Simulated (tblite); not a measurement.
# Geometry relaxation, with input and output: CF$_{4}$

System: CF$_{4}$, SMILES FC(F)(F)F.
Method: GFN2-xTB geometry optimisation, gas phase (tblite 0.8.0).

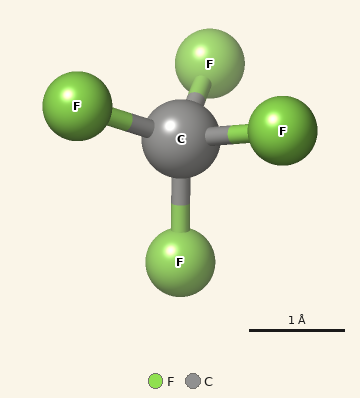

**Figure 1.** The input geometry (ball-and-stick view, seen at a tilt). Bond lengths as drawn: C–F 1.32 to 1.37 Å.

Key numbers

- outcome: converged
- total energy: −573.5769 eV
- hardware: 1 CPU thread, shared host
- peak memory: 0.18 GiB

The input
```
{"job": {"xc": "GFN2-xTB", "basis": "xTB", "kind": "relax"}, "charge": 0, "multiplicity": 1}
F     -0.897500    -0.491400    -0.905500
C     -0.019100     0.016900    -0.062900
F     -0.253900     1.299500     0.296400
F     -0.058400    -0.714800     1.098400
F      1.263400    -0.098900    -0.495100
```

The first line tells a small driver script what to run in tblite; the rest is the geometry in Å.

Command:
```bash
OMP_NUM_THREADS=1 python <driver script> task.json out
```

The program's output
```
step      E/eV     max force
  0    -573.37501    2.036
  1    -573.52856    0.920
  2    -573.56550    0.633
  3    -573.57228    0.358
  4    -573.57685    0.041
  5    -573.57690    0.017
  6    -573.57691    0.014
  7    -573.57693    0.015
  8    -573.57694    0.008
  9    -573.57694    0.001
```

Trajectory as extended XYZ (Å, eV, eV/Å), 10 frames, from step=0 to step=9
```
5
Properties=species:S:1:pos:R:3:forces:R:3 step=0 energy=-573.37501
F    -0.8975   -0.4914   -0.9055    0.8760   0.8310   0.5530
C    -0.0191    0.0169   -0.0629    1.0300  -0.3190   1.7270
F    -0.2539    1.2995    0.2964    0.0760  -1.5930  -0.9470
F    -0.0584   -0.7148    1.0984   -0.1980   0.7770  -1.3630
F     1.2634   -0.0989   -0.4951   -1.7840   0.3040   0.0310
5
Properties=species:S:1:pos:R:3:forces:R:3 step=1 energy=-573.52856
F    -0.8850   -0.4795   -0.8976    0.6040   0.5950   0.3580
C    -0.0043    0.0124   -0.0383    0.3030  -0.2370   0.6420
F    -0.2528    1.2768    0.2829   -0.0390  -0.6510  -0.5520
F    -0.0613   -0.7037    1.0789   -0.1660   0.1190  -0.2600
F     1.2379   -0.0945   -0.4947   -0.7020   0.1740  -0.1880
5
Properties=species:S:1:pos:R:3:forces:R:3 step=2 energy=-573.56550
F    -0.8697   -0.4645   -0.8885    0.1400   0.2290  -0.0010
C     0.0039    0.0064   -0.0212   -0.0400  -0.0350  -0.0400
F    -0.2537    1.2597    0.2688   -0.1270   0.1140  -0.1800
F    -0.0654   -0.7001    1.0713   -0.1130  -0.3470   0.5170
F     1.2194   -0.0901   -0.4991    0.1400   0.0390  -0.2960
5
Properties=species:S:1:pos:R:3:forces:R:3 step=3 energy=-573.57228
F    -0.8663   -0.4599   -0.8877    0.0510   0.1340  -0.0470
C     0.0045    0.0054   -0.0198    0.0090  -0.0570   0.0600
F    -0.2555    1.2593    0.2649   -0.0960   0.0990  -0.1110
F    -0.0674   -0.7043    1.0774   -0.0640  -0.1930   0.2950
F     1.2192   -0.0891   -0.5035    0.0990   0.0170  -0.1960
5
Properties=species:S:1:pos:R:3:forces:R:3 step=4 energy=-573.57685
F    -0.8618   -0.4524   -0.8879   -0.0190   0.0050  -0.0360
C     0.0065    0.0024   -0.0143    0.0200  -0.0040   0.0300
F    -0.2592    1.2598    0.2582   -0.0220   0.0110   0.0020
F    -0.0705   -0.7108    1.0869    0.0120   0.0040   0.0130
F     1.2194   -0.0877   -0.5115    0.0080  -0.0170  -0.0090
5
Properties=species:S:1:pos:R:3:forces:R:3 step=5 energy=-573.57690
F    -0.8620   -0.4521   -0.8884   -0.0010   0.0090  -0.0130
C     0.0069    0.0023   -0.0138    0.0030  -0.0010   0.0050
F    -0.2596    1.2600    0.2580   -0.0140  -0.0030   0.0040
F    -0.0704   -0.7109    1.0874    0.0130   0.0100   0.0020
F     1.2196   -0.0879   -0.5119   -0.0010  -0.0150   0.0020
5
Properties=species:S:1:pos:R:3:forces:R:3 step=6 energy=-573.57691
F    -0.8620   -0.4518   -0.8888    0.0060   0.0090  -0.0020
C     0.0070    0.0022   -0.0136   -0.0050   0.0010  -0.0070
F    -0.2600    1.2600    0.2581   -0.0090  -0.0060   0.0040
F    -0.0702   -0.7108    1.0876    0.0110   0.0080   0.0010
F     1.2196   -0.0882   -0.5120   -0.0030  -0.0120   0.0040
5
Properties=species:S:1:pos:R:3:forces:R:3 step=7 energy=-573.57693
F    -0.8619   -0.4513   -0.8893    0.0080   0.0060   0.0060
C     0.0070    0.0022   -0.0135   -0.0080   0.0020  -0.0120
F    -0.2606    1.2599    0.2582   -0.0020  -0.0060   0.0020
F    -0.0696   -0.7105    1.0878    0.0050   0.0040   0.0000
F     1.2196   -0.0889   -0.5120   -0.0030  -0.0050   0.0040
5
Properties=species:S:1:pos:R:3:forces:R:3 step=8 energy=-573.57694
F    -0.8618   -0.4510   -0.8895    0.0040   0.0020   0.0040
C     0.0070    0.0022   -0.0136   -0.0040   0.0010  -0.0070
F    -0.2609    1.2597    0.2584    0.0000  -0.0030   0.0010
F    -0.0692   -0.7102    1.0879    0.0010   0.0000   0.0000
F     1.2195   -0.0893   -0.5119   -0.0010  -0.0010   0.0020
5
Properties=species:S:1:pos:R:3:forces:R:3 step=9 energy=-573.57694
F    -0.8618   -0.4510   -0.8895    0.0010   0.0000   0.0010
C     0.0069    0.0023   -0.0137   -0.0010   0.0000  -0.0010
F    -0.2610    1.2597    0.2584    0.0000   0.0000   0.0000
F    -0.0692   -0.7101    1.0879    0.0000   0.0000   0.0000
F     1.2195   -0.0894   -0.5118    0.0000   0.0000   0.0000
```

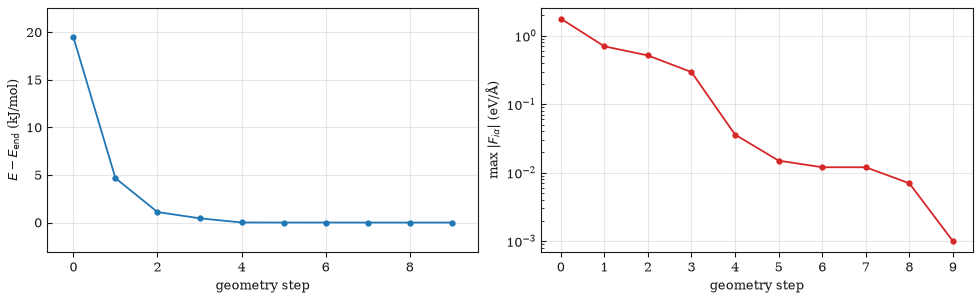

**Figure 2.** Progress of the relaxation, step by step (steps are counted from 0).

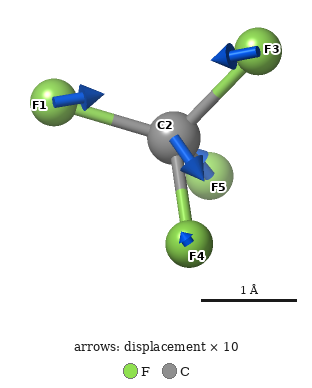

**Figure 3.** The starting structure with the displacements as blue arrows, magnified 10 times (ball-and-stick view, seen at a tilt). The two geometries are laid on each other by the best rigid fit. The largest move after the best rigid fit is that of C2, 0.058 Å. Largest moves by element: C 0.058 Å, F 0.056 Å. Among the contacts that change: C2–F4 1.373 → 1.314 Å, C2–F5 1.358 → 1.314 Å, C2–F3 1.353 → 1.314 Å, F1–C2 1.319 → 1.314 Å. Among the angles that change: F1–C2–F3 114.8° → 109.5°, F4–C2–F5 104.5° → 109.5°, F1–C2–F5 113.1° → 109.5°. Over 9 geometry steps the energy falls by 19.5 kJ/mol. The largest force component goes from 1.8 to 0.001 eV/Å. (Atoms are counted from 1 in the order of the input.)

Time and hardware: the GFN2-xTB geometry optimisation behind this (5 atoms in its input) needed 0.03 s of wall time on one thread of AMD EPYC 9R45. The machine was shared with other jobs.
